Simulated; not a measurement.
## C2H4AlB: molecular dynamics (part 1 of 2)

The run: molecular dynamics of C2H4AlB, SMILES [BH]1C=[CH][AlH]1. Method and program: RKS B3LYP-D4/def2-SVP.

One setting was made poor on purpose. It belongs to a series of runs on one base structure; here: dynamics from the start. Figures and captions count atoms from 1; the log counts them from 0 in places.

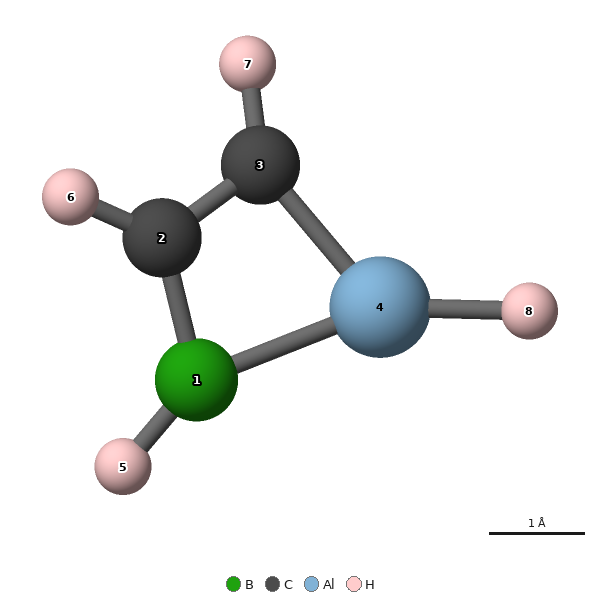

Figure 1. The structure as given in the input (ball-and-stick view, seen on its broad side; atoms are numbered from 1 in the order of the input). Sticks mark near contacts.

**Input**
```yaml
crystal:
  periodic: [false, false, false]
  atoms:
    - { symbol: B, position_ang: [-1.008961, 0.713618, -0.402295] }
    - { symbol: C, position_ang: [0.395572, 0.842323, 0.24071] }
    - { symbol: C, position_ang: [1.048432, -0.370118, 0.124328] }
    - { symbol: Al, position_ang: [-0.642303, -1.3294, -0.150951] }
    - { symbol: H, position_ang: [-1.655446, 1.604031, -0.8912] }
    - { symbol: H, position_ang: [0.893787, 1.757691, 0.602522] }
    - { symbol: H, position_ang: [2.137324, -0.451608, 0.250587] }
    - { symbol: H, position_ang: [-1.076206, -2.823638, 0.170499] }
basis:
  gaussian: { orbitals: def2-SVP }
hamiltonian:
  xc: b3lyp
  dispersion: d4
md:
  timestep: 2.5
  n_steps: 120
  ensemble: nvt_langevin
  temperature: 300.0
  initial_velocities: maxwell_boltzmann
  seed: 19508
  friction: 0.02
scf:
  lower_state_search: "off"
```

Run as:
```bash
dft run input.yaml --threads 1 --pin off --max-ram 2048MiB --backend cpu --events-out ev --progress --plain --runs-dir out
```

**Output**
```
Engine: dft, aarch64-unknown-linux-gnu
Functional definition: B3LYP
  parameter a0 = 0.2
  parameter ax = 0.72
  parameter ac = 0.81
  exchange = (1 - a0 - ax)*slater_x + ax*b88_x + a0*exact_x
  correlation = (1 - ac)*vwn_rpa_c + ac*lyp_c
these checks for a lower state are left out or cut short: stability, starts, cluster_reference, orbital_swaps, neighbouring_geometries, increment
887 factors; integrals over basis functions are off by at most 4.3e-4 eV
mean field evaluation 1: about -9400.2474 eV, gradient 4.6e1 eV
mean field evaluation 2: about -9389.1588 eV, gradient 7.4e1 eV
mean field evaluation 4: about -9406.5433 eV, gradient 3.5e0 eV
mean field evaluation 8: about -9406.6042 eV, gradient 4.8e-2 eV
mean field evaluation 16: about -9406.6042 eV, gradient 1.4e-5 eV
mean field -9406.60424893 eV, -345.6863301227 hartree, gradient 1.5e-6 eV, S^2 0.000000; 0 other end points of the search recorded, 0 dependent functions left out
the calculation of the forces begins
reference -9406.60448953 eV, -345.6863389645 hartree; 17, 17 occupied and 63, 63 virtual orbitals, 887 factors
md step     0: t =     0.00 fs  T =   262.5 K  F+E_penalty+E_count = -9406.85371076 eV  E_kin = 0.271446 eV  (15 SCF iters)
these checks for a lower state are left out or cut short: stability, starts, cluster_reference, orbital_swaps, neighbouring_geometries, increment
887 factors; integrals over basis functions are off by at most 5.2e-4 eV
mean field -9406.45194359 eV, -345.6807330047 hartree, gradient 1.3e-6 eV, S^2 0.000000; 0 other end points of the search recorded, 0 dependent functions left out
the calculation of the forces begins
reference -9406.45218273 eV, -345.6807417932 hartree; 17, 17 occupied and 63, 63 virtual orbitals, 887 factors
md step     1: t =     2.50 fs  T =   167.2 K  F+E_penalty+E_count = -9406.70146050 eV  E_kin = 0.172867 eV  (21 SCF iters, 7 dispersion substeps)
[... from here on the SCF iterations and repeated set-up lines of each step are left out, up to the last step ...]
md step     2: t =     5.00 fs  T =   134.2 K  F+E_penalty+E_count = -9406.74160371 eV  E_kin = 0.138739 eV  (22 SCF iters, 7 dispersion substeps)
md step     3: t =     7.50 fs  T =   109.9 K  F+E_penalty+E_count = -9406.66367848 eV  E_kin = 0.113690 eV  (21 SCF iters, 7 dispersion substeps)
md step     4: t =    10.00 fs  T =   159.6 K  F+E_penalty+E_count = -9406.68319349 eV  E_kin = 0.165051 eV  (21 SCF iters, 7 dispersion substeps)
md step     5: t =    12.50 fs  T =   117.5 K  F+E_penalty+E_count = -9406.64402661 eV  E_kin = 0.121478 eV  (21 SCF iters, 7 dispersion substeps)
md step     6: t =    15.00 fs  T =   146.1 K  F+E_penalty+E_count = -9406.66784278 eV  E_kin = 0.151072 eV  (21 SCF iters, 7 dispersion substeps)
md step     7: t =    17.50 fs  T =   221.7 K  F+E_penalty+E_count = -9406.77181386 eV  E_kin = 0.229265 eV  (22 SCF iters, 7 dispersion substeps)
md step     8: t =    20.00 fs  T =   146.0 K  F+E_penalty+E_count = -9406.67301388 eV  E_kin = 0.150990 eV  (21 SCF iters, 7 dispersion substeps)
md step     9: t =    22.50 fs  T =   161.2 K  F+E_penalty+E_count = -9406.70228316 eV  E_kin = 0.166696 eV  (21 SCF iters, 7 dispersion substeps)
md step    10: t =    25.00 fs  T =   189.7 K  F+E_penalty+E_count = -9406.70033629 eV  E_kin = 0.196151 eV  (20 SCF iters, 7 dispersion substeps)
md step    11: t =    27.50 fs  T =   159.0 K  F+E_penalty+E_count = -9406.70626913 eV  E_kin = 0.164381 eV  (21 SCF iters, 7 dispersion substeps)
md step    12: t =    30.00 fs  T =   176.2 K  F+E_penalty+E_count = -9406.68129629 eV  E_kin = 0.182244 eV  (21 SCF iters, 7 dispersion substeps)
md step    13: t =    32.50 fs  T =   161.0 K  F+E_penalty+E_count = -9406.63598398 eV  E_kin = 0.166528 eV  (21 SCF iters, 7 dispersion substeps)
md step    14: t =    35.00 fs  T =   192.6 K  F+E_penalty+E_count = -9406.72092069 eV  E_kin = 0.199126 eV  (21 SCF iters, 7 dispersion substeps)
md step    15: t =    37.50 fs  T =   113.6 K  F+E_penalty+E_count = -9406.54119841 eV  E_kin = 0.117454 eV  (21 SCF iters, 7 dispersion substeps)
md step    16: t =    40.00 fs  T =   188.7 K  F+E_penalty+E_count = -9406.70699017 eV  E_kin = 0.195128 eV  (21 SCF iters, 7 dispersion substeps)
md step    17: t =    42.50 fs  T =   120.7 K  F+E_penalty+E_count = -9406.61875797 eV  E_kin = 0.124777 eV  (21 SCF iters, 7 dispersion substeps)
md step    18: t =    45.00 fs  T =   116.4 K  F+E_penalty+E_count = -9406.64453949 eV  E_kin = 0.120380 eV  (21 SCF iters, 7 dispersion substeps)
md step    19: t =    47.50 fs  T =   138.2 K  F+E_penalty+E_count = -9406.66528688 eV  E_kin = 0.142920 eV  (22 SCF iters, 7 dispersion substeps)
md step    20: t =    50.00 fs  T =   177.0 K  F+E_penalty+E_count = -9406.65793770 eV  E_kin = 0.183011 eV  (22 SCF iters, 7 dispersion substeps)
md step    21: t =    52.50 fs  T =   255.3 K  F+E_penalty+E_count = -9406.72066305 eV  E_kin = 0.264010 eV  (22 SCF iters, 7 dispersion substeps)
md step    22: t =    55.00 fs  T =   160.2 K  F+E_penalty+E_count = -9406.65251554 eV  E_kin = 0.165682 eV  (21 SCF iters, 7 dispersion substeps)
md step    23: t =    57.50 fs  T =   162.6 K  F+E_penalty+E_count = -9406.64872176 eV  E_kin = 0.168190 eV  (21 SCF iters, 7 dispersion substeps)
md step    24: t =    60.00 fs  T =   135.9 K  F+E_penalty+E_count = -9406.58379461 eV  E_kin = 0.140566 eV  (22 SCF iters, 7 dispersion substeps)
md step    25: t =    62.50 fs  T =   166.0 K  F+E_penalty+E_count = -9406.63682426 eV  E_kin = 0.171679 eV  (21 SCF iters, 7 dispersion substeps)
md step    26: t =    65.00 fs  T =   242.8 K  F+E_penalty+E_count = -9406.64668567 eV  E_kin = 0.251055 eV  (21 SCF iters, 7 dispersion substeps)
md step    27: t =    67.50 fs  T =   256.8 K  F+E_penalty+E_count = -9406.67730800 eV  E_kin = 0.265587 eV  (21 SCF iters, 7 dispersion substeps)
md step    28: t =    70.00 fs  T =   219.5 K  F+E_penalty+E_count = -9406.63618259 eV  E_kin = 0.227018 eV  (21 SCF iters, 7 dispersion substeps)
md step    29: t =    72.50 fs  T =   204.5 K  F+E_penalty+E_count = -9406.58371707 eV  E_kin = 0.211503 eV  (21 SCF iters, 7 dispersion substeps)
md step    30: t =    75.00 fs  T =   194.1 K  F+E_penalty+E_count = -9406.61499490 eV  E_kin = 0.200721 eV  (22 SCF iters, 7 dispersion substeps)
md step    31: t =    77.50 fs  T =   206.8 K  F+E_penalty+E_count = -9406.62730989 eV  E_kin = 0.213880 eV  (21 SCF iters, 7 dispersion substeps)
md step    32: t =    80.00 fs  T =   204.7 K  F+E_penalty+E_count = -9406.63600341 eV  E_kin = 0.211712 eV  (21 SCF iters, 7 dispersion substeps)
md step    33: t =    82.50 fs  T =   263.5 K  F+E_penalty+E_count = -9406.70744810 eV  E_kin = 0.272459 eV  (21 SCF iters, 7 dispersion substeps)
md step    34: t =    85.00 fs  T =   232.3 K  F+E_penalty+E_count = -9406.63024514 eV  E_kin = 0.240197 eV  (22 SCF iters, 7 dispersion substeps)
md step    35: t =    87.50 fs  T =   245.7 K  F+E_penalty+E_count = -9406.69198919 eV  E_kin = 0.254028 eV  (22 SCF iters, 7 dispersion substeps)
md step    36: t =    90.00 fs  T =   189.1 K  F+E_penalty+E_count = -9406.61209933 eV  E_kin = 0.195501 eV  (21 SCF iters, 7 dispersion substeps)
md step    37: t =    92.50 fs  T =   202.9 K  F+E_penalty+E_count = -9406.66788924 eV  E_kin = 0.209813 eV  (21 SCF iters, 7 dispersion substeps)
md step    38: t =    95.00 fs  T =   263.3 K  F+E_penalty+E_count = -9406.73936929 eV  E_kin = 0.272248 eV  (21 SCF iters, 7 dispersion substeps)
md step    39: t =    97.50 fs  T =   159.2 K  F+E_penalty+E_count = -9406.69423166 eV  E_kin = 0.164607 eV  (21 SCF iters, 7 dispersion substeps)
md step    40: t =   100.00 fs  T =   158.6 K  F+E_penalty+E_count = -9406.74359405 eV  E_kin = 0.163995 eV  (22 SCF iters, 7 dispersion substeps)
md step    41: t =   102.50 fs  T =   133.8 K  F+E_penalty+E_count = -9406.69884534 eV  E_kin = 0.138407 eV  (21 SCF iters, 7 dispersion substeps)
md step    42: t =   105.00 fs  T =   149.6 K  F+E_penalty+E_count = -9406.74182749 eV  E_kin = 0.154678 eV  (21 SCF iters, 7 dispersion substeps)
md step    43: t =   107.50 fs  T =   189.4 K  F+E_penalty+E_count = -9406.75173666 eV  E_kin = 0.195805 eV  (22 SCF iters, 7 dispersion substeps)
md step    44: t =   110.00 fs  T =   139.3 K  F+E_penalty+E_count = -9406.62469958 eV  E_kin = 0.144065 eV  (22 SCF iters, 7 dispersion substeps)
md step    45: t =   112.50 fs  T =   109.4 K  F+E_penalty+E_count = -9406.62938638 eV  E_kin = 0.113115 eV  (22 SCF iters, 7 dispersion substeps)
md step    46: t =   115.00 fs  T =    89.1 K  F+E_penalty+E_count = -9406.57600594 eV  E_kin = 0.092127 eV  (21 SCF iters, 7 dispersion substeps)
md step    47: t =   117.50 fs  T =   225.3 K  F+E_penalty+E_count = -9406.71955765 eV  E_kin = 0.232978 eV  (21 SCF iters, 7 dispersion substeps)
md step    48: t =   120.00 fs  T =   238.8 K  F+E_penalty+E_count = -9406.74325630 eV  E_kin = 0.246888 eV  (22 SCF iters, 7 dispersion substeps)
md step    49: t =   122.50 fs  T =   186.0 K  F+E_penalty+E_count = -9406.71912310 eV  E_kin = 0.192343 eV  (21 SCF iters, 7 dispersion substeps)
md step    50: t =   125.00 fs  T =   157.5 K  F+E_penalty+E_count = -9406.69661340 eV  E_kin = 0.162820 eV  (22 SCF iters, 7 dispersion substeps)
md step    51: t =   127.50 fs  T =   116.5 K  F+E_penalty+E_count = -9406.65636160 eV  E_kin = 0.120508 eV  (21 SCF iters, 7 dispersion substeps)
md step    52: t =   130.00 fs  T =   139.9 K  F+E_penalty+E_count = -9406.66709810 eV  E_kin = 0.144632 eV  (20 SCF iters, 7 dispersion substeps)
md step    53: t =   132.50 fs  T =   170.3 K  F+E_penalty+E_count = -9406.65373338 eV  E_kin = 0.176129 eV  (21 SCF iters, 7 dispersion substeps)
md step    54: t =   135.00 fs  T =   164.4 K  F+E_penalty+E_count = -9406.67133742 eV  E_kin = 0.170029 eV  (21 SCF iters, 7 dispersion substeps)
md step    55: t =   137.50 fs  T =   214.6 K  F+E_penalty+E_count = -9406.71000189 eV  E_kin = 0.221918 eV  (22 SCF iters, 7 dispersion substeps)
md step    56: t =   140.00 fs  T =   222.9 K  F+E_penalty+E_count = -9406.73691715 eV  E_kin = 0.230518 eV  (21 SCF iters, 7 dispersion substeps)
md step    57: t =   142.50 fs  T =   212.7 K  F+E_penalty+E_count = -9406.73346493 eV  E_kin = 0.219991 eV  (21 SCF iters, 7 dispersion substeps)
md step    58: t =   145.00 fs  T =   195.7 K  F+E_penalty+E_count = -9406.67580716 eV  E_kin = 0.202364 eV  (21 SCF iters, 7 dispersion substeps)
md step    59: t =   147.50 fs  T =   202.3 K  F+E_penalty+E_count = -9406.68920854 eV  E_kin = 0.209198 eV  (21 SCF iters, 7 dispersion substeps)
md step    60: t =   150.00 fs  T =   174.5 K  F+E_penalty+E_count = -9406.70516975 eV  E_kin = 0.180407 eV  (21 SCF iters, 7 dispersion substeps)
md step    61: t =   152.50 fs  T =   162.7 K  F+E_penalty+E_count = -9406.70177860 eV  E_kin = 0.168252 eV  (21 SCF iters, 7 dispersion substeps)
md step    62: t =   155.00 fs  T =   204.9 K  F+E_penalty+E_count = -9406.74819816 eV  E_kin = 0.211930 eV  (21 SCF iters, 7 dispersion substeps)
md step    63: t =   157.50 fs  T =   181.2 K  F+E_penalty+E_count = -9406.70277985 eV  E_kin = 0.187418 eV  (20 SCF iters, 7 dispersion substeps)
md step    64: t =   160.00 fs  T =   211.3 K  F+E_penalty+E_count = -9406.71561505 eV  E_kin = 0.218454 eV  (22 SCF iters, 7 dispersion substeps)
md step    65: t =   162.50 fs  T =   239.8 K  F+E_penalty+E_count = -9406.66690274 eV  E_kin = 0.247949 eV  (22 SCF iters, 7 dispersion substeps)
md step    66: t =   165.00 fs  T =   286.7 K  F+E_penalty+E_count = -9406.72878916 eV  E_kin = 0.296421 eV  (21 SCF iters, 7 dispersion substeps)
md step    67: t =   167.50 fs  T =   270.1 K  F+E_penalty+E_count = -9406.65989693 eV  E_kin = 0.279286 eV  (22 SCF iters, 7 dispersion substeps)
md step    68: t =   170.00 fs  T =   250.5 K  F+E_penalty+E_count = -9406.65936898 eV  E_kin = 0.259002 eV  (22 SCF iters, 7 dispersion substeps)
md step    69: t =   172.50 fs  T =   230.7 K  F+E_penalty+E_count = -9406.59013623 eV  E_kin = 0.238602 eV  (22 SCF iters, 7 dispersion substeps)
md step    70: t =   175.00 fs  T =   236.6 K  F+E_penalty+E_count = -9406.55906209 eV  E_kin = 0.244678 eV  (22 SCF iters, 7 dispersion substeps)
md step    71: t =   177.50 fs  T =   140.6 K  F+E_penalty+E_count = -9406.49484944 eV  E_kin = 0.145394 eV  (21 SCF iters, 7 dispersion substeps)
md step    72: t =   180.00 fs  T =   214.3 K  F+E_penalty+E_count = -9406.62314525 eV  E_kin = 0.221555 eV  (22 SCF iters, 7 dispersion substeps)
md step    73: t =   182.50 fs  T =   305.4 K  F+E_penalty+E_count = -9406.64222160 eV  E_kin = 0.315761 eV  (22 SCF iters, 7 dispersion substeps)
md step    74: t =   185.00 fs  T =   332.9 K  F+E_penalty+E_count = -9406.66632588 eV  E_kin = 0.344232 eV  (20 SCF iters, 7 dispersion substeps)
md step    75: t =   187.50 fs  T =   239.6 K  F+E_penalty+E_count = -9406.56269411 eV  E_kin = 0.247755 eV  (22 SCF iters, 7 dispersion substeps)
md step    76: t =   190.00 fs  T =   193.7 K  F+E_penalty+E_count = -9406.59296672 eV  E_kin = 0.200263 eV  (21 SCF iters, 7 dispersion substeps)
md step    77: t =   192.50 fs  T =   141.3 K  F+E_penalty+E_count = -9406.53339445 eV  E_kin = 0.146154 eV  (21 SCF iters, 7 dispersion substeps)
md step    78: t =   195.00 fs  T =   231.2 K  F+E_penalty+E_count = -9406.57967118 eV  E_kin = 0.239123 eV  (21 SCF iters, 7 dispersion substeps)
md step    79: t =   197.50 fs  T =   286.3 K  F+E_penalty+E_count = -9406.61367876 eV  E_kin = 0.296083 eV  (21 SCF iters, 7 dispersion substeps)
md step    80: t =   200.00 fs  T =   380.1 K  F+E_penalty+E_count = -9406.69569861 eV  E_kin = 0.393070 eV  (20 SCF iters, 7 dispersion substeps)
md step    81: t =   202.50 fs  T =   311.1 K  F+E_penalty+E_count = -9406.58595715 eV  E_kin = 0.321668 eV  (21 SCF iters, 7 dispersion substeps)
md step    82: t =   205.00 fs  T =   305.1 K  F+E_penalty+E_count = -9406.54796333 eV  E_kin = 0.315498 eV  (20 SCF iters, 7 dispersion substeps)
md step    83: t =   207.50 fs  T =   227.2 K  F+E_penalty+E_count = -9406.48034477 eV  E_kin = 0.234929 eV  (21 SCF iters, 7 dispersion substeps)
md step    84: t =   210.00 fs  T =   303.3 K  F+E_penalty+E_count = -9406.63169463 eV  E_kin = 0.313629 eV  (22 SCF iters, 7 dispersion substeps)
md step    85: t =   212.50 fs  T =   321.3 K  F+E_penalty+E_count = -9406.44573644 eV  E_kin = 0.332243 eV  (22 SCF iters, 7 dispersion substeps)
md step    86: t =   215.00 fs  T =   423.9 K  F+E_penalty+E_count = -9406.54565176 eV  E_kin = 0.438343 eV  (21 SCF iters, 7 dispersion substeps)
md step    87: t =   217.50 fs  T =   313.1 K  F+E_penalty+E_count = -9406.37013806 eV  E_kin = 0.323807 eV  (22 SCF iters, 7 dispersion substeps)
md step    88: t =   220.00 fs  T =   411.9 K  F+E_penalty+E_count = -9406.64899966 eV  E_kin = 0.425906 eV  (20 SCF iters, 7 dispersion substeps)
md step    89: t =   222.50 fs  T =   237.2 K  F+E_penalty+E_count = -9406.01470382 eV  E_kin = 0.245271 eV  (21 SCF iters, 7 dispersion substeps)
md step    90: t =   225.00 fs  T =   491.6 K  F+E_penalty+E_count = -9406.21256461 eV  E_kin = 0.508360 eV  (21 SCF iters, 7 dispersion substeps)
md step    91: t =   227.50 fs  T =   251.7 K  F+E_penalty+E_count = -9405.92026764 eV  E_kin = 0.260296 eV  (22 SCF iters, 7 dispersion substeps)
md step    92: t =   230.00 fs  T =   746.2 K  F+E_penalty+E_count = -9406.59250899 eV  E_kin = 0.771640 eV  (20 SCF iters, 7 dispersion substeps)
md step    93: t =   232.50 fs  T =   513.5 K  F+E_penalty+E_count = -9405.43768806 eV  E_kin = 0.531004 eV  (20 SCF iters, 9 dispersion substeps)
md step    94: t =   235.00 fs  T =  2038.4 K  F+E_penalty+E_count = -9405.47056020 eV  E_kin = 2.107886 eV  (24 SCF iters, 9 dispersion substeps)
md step    95: t =   237.50 fs  T =   604.4 K  F+E_penalty+E_count = -9404.14887735 eV  E_kin = 0.625029 eV  (21 SCF iters, 17 dispersion substeps)
md step    96: t =   240.00 fs  T =   299.6 K  F+E_penalty+E_count = -9403.89361109 eV  E_kin = 0.309847 eV  (22 SCF iters, 17 dispersion substeps)
md step    97: t =   242.50 fs  T =   684.1 K  F+E_penalty+E_count = -9404.30880663 eV  E_kin = 0.707402 eV  (22 SCF iters, 17 dispersion substeps)
md step    98: t =   245.00 fs  T =  1907.2 K  F+E_penalty+E_count = -9405.67856968 eV  E_kin = 1.972176 eV  (21 SCF iters, 17 dispersion substeps)
md step    99: t =   247.50 fs  T =   213.4 K  F+E_penalty+E_count = -9404.98918065 eV  E_kin = 0.220718 eV  (25 SCF iters, 17 dispersion substeps)
md step   100: t =   250.00 fs  T =  1342.3 K  F+E_penalty+E_count = -9405.83749224 eV  E_kin = 1.388019 eV  (24 SCF iters, 17 dispersion substeps)
md step   101: t =   252.50 fs  T =   271.6 K  F+E_penalty+E_count = -9404.75218132 eV  E_kin = 0.280864 eV  (20 SCF iters, 17 dispersion substeps)
md step   102: t =   255.00 fs  T =   243.9 K  F+E_penalty+E_count = -9404.71518961 eV  E_kin = 0.252199 eV  (22 SCF iters, 17 dispersion substeps)
md step   103: t =   257.50 fs  T =  1026.5 K  F+E_penalty+E_count = -9405.63518737 eV  E_kin = 1.061486 eV  (20 SCF iters, 17 dispersion substeps)
md step   104: t =   260.00 fs  T =   725.6 K  F+E_penalty+E_count = -9406.35351290 eV  E_kin = 0.750336 eV  (21 SCF iters, 17 dispersion substeps)
md step   105: t =   262.50 fs  T =   888.4 K  F+E_penalty+E_count = -9405.64806929 eV  E_kin = 0.918678 eV  (21 SCF iters, 17 dispersion substeps)
md step   106: t =   265.00 fs  T =  2334.4 K  F+E_penalty+E_count = -9405.13523078 eV  E_kin = 2.413906 eV  (25 SCF iters, 17 dispersion substeps)
md step   107: t =   267.50 fs  T =   833.3 K  F+E_penalty+E_count = -9403.71276883 eV  E_kin = 0.861747 eV  (21 SCF iters, 21 dispersion substeps)
md step   108: t =   270.00 fs  T =   414.8 K  F+E_penalty+E_count = -9403.22602986 eV  E_kin = 0.428890 eV  (22 SCF iters, 21 dispersion substeps)
md step   109: t =   272.50 fs  T =   409.6 K  F+E_penalty+E_count = -9403.23496946 eV  E_kin = 0.423595 eV  (22 SCF iters, 21 dispersion substeps)
md step   110: t =   275.00 fs  T =   794.2 K  F+E_penalty+E_count = -9403.66815724 eV  E_kin = 0.821294 eV  (21 SCF iters, 21 dispersion substeps)
md step   111: t =   277.50 fs  T =  1830.6 K  F+E_penalty+E_count = -9404.89490942 eV  E_kin = 1.893023 eV  (21 SCF iters, 21 dispersion substeps)
md step   112: t =   280.00 fs  T =  1793.0 K  F+E_penalty+E_count = -9406.43102737 eV  E_kin = 1.854055 eV  (27 SCF iters, 21 dispersion substeps)
md step   113: t =   282.50 fs  T = 18651.6 K  F+E_penalty+E_count = -9398.34939050 eV  E_kin = 19.287269 eV  (27 SCF iters, 21 dispersion substeps)
md step   114: t =   285.00 fs  T = 82087.8 K  F+E_penalty+E_count = -9400.86625116 eV  E_kin = 84.885362 eV  (80 SCF iters, 47 dispersion substeps)
md step   115: t =   287.50 fs  T = 73289.8 K  F+E_penalty+E_count = -9400.36839275 eV  E_kin = 75.787495 eV  (50 SCF iters, 71 dispersion substeps)
md step   116: t =   290.00 fs  T = 65190.1 K  F+E_penalty+E_count = -9399.71790157 eV  E_kin = 67.411727 eV  (31 SCF iters, 71 dispersion substeps)
md step   117: t =   292.50 fs  T = 58152.9 K  F+E_penalty+E_count = -9397.95827192 eV  E_kin = 60.134750 eV  (31 SCF iters, 71 dispersion substeps)
md step   118: t =   295.00 fs  T = 52369.8 K  F+E_penalty+E_count = -9397.21408628 eV  E_kin = 54.154538 eV  (25 SCF iters, 71 dispersion substeps)
md step   119: t =   297.50 fs  T = 48671.2 K  F+E_penalty+E_count = -9398.21152701 eV  E_kin = 50.329905 eV  (25 SCF iters, 71 dispersion substeps)
these checks for a lower state are left out or cut short: stability, starts, cluster_reference, orbital_swaps, neighbouring_geometries, increment
883 factors; integrals over basis functions are off by at most 4.2e-4 eV
mean field -9399.09796444 eV, -345.4104792559 hartree, gradient 2.7e-6 eV, S^2 0.000000; 0 other end points of the search recorded, 0 dependent functions left out
the calculation of the forces begins
reference -9399.09834190 eV, -345.4104931273 hartree; 17, 17 occupied and 63, 63 virtual orbitals, 883 factors
md step   120: t =   300.00 fs  T = 45321.9 K  F+E_penalty+E_count = -9399.31942923 eV  E_kin = 46.866441 eV  (24 SCF iters, 71 dispersion substeps)
```

The B3LYP-D4/def2-SVP dynamics run behind this (8 atoms in its input) took 4 min (wall time) on one thread of Arm Neoverse V1. The host was shared with other jobs. The program was a development build.
